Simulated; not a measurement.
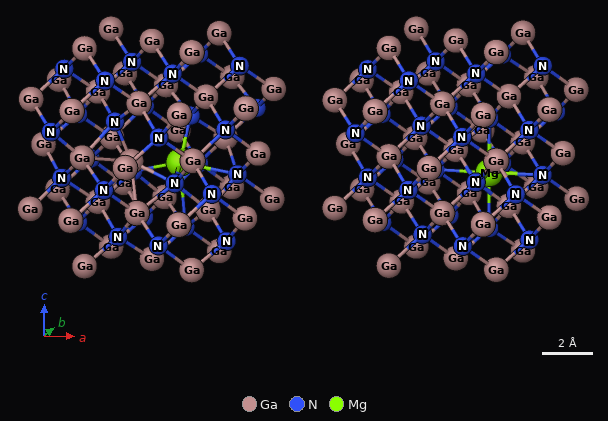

Two geometries of a defect cell of composition Ga32N32Mg (cell charge −1), drawn at one scale. One is the start of a relaxation, the other its converged end. A ball-and-stick model of the atoms within 5.8 Å of the atom that moves most (axes of the cell of the calculation (origin shifted)), seen slightly off an axis.

Computed with an electronic-structure code, DFT, PBEsol, PAW, plane waves. Settings: plane-wave cutoff 420 eV; k-point mesh 1 × 1 × 1; mesh shifted by (0.25, 0.25, 0.25); collinear spin; atoms relaxed in a fixed cell; force threshold 0.03 eV/Å; at most 80 steps.

Which geometry has the lower energy?

The left one is the relaxed one. After 17 geometry steps the energy has fallen by 7.752 eV per cell of the calculation. Largest force component: 6.8 eV/Å at the start, 0.0074 eV/Å at the end. A Ga atom moves most: 1.05 Å along [−2 −2 −1]. By element the largest moves are Ga 1.05 Å, Mg 0.53 Å, N 0.26 Å. The lattice vectors keep their values. Among the contacts that change: Ga–N 1.970 → 3.259 Å, Ga–Ga 3.163 → 2.359 Å, Ga–Ga 3.185 → 2.490 Å, Ga–Mg 1.906 → 2.453 Å. Bonds break, among them: Ga–N (1.97 → 3.26 Å). Bond angles that change, for instance: Ga–N–Ga 108.7° → 73.6°, Ga–N–Ga 108.5° → 73.4°, N–Mg–N 179.6° → 152.7°. Cost: 25 s on 1 × NVIDIA GB300 Max-Q with 8 threads of Arm Neoverse-V2, peak memory 2 GiB.

Limits of the set-up: the cell is charged, on a uniform background, and energies carry no finite-size correction.
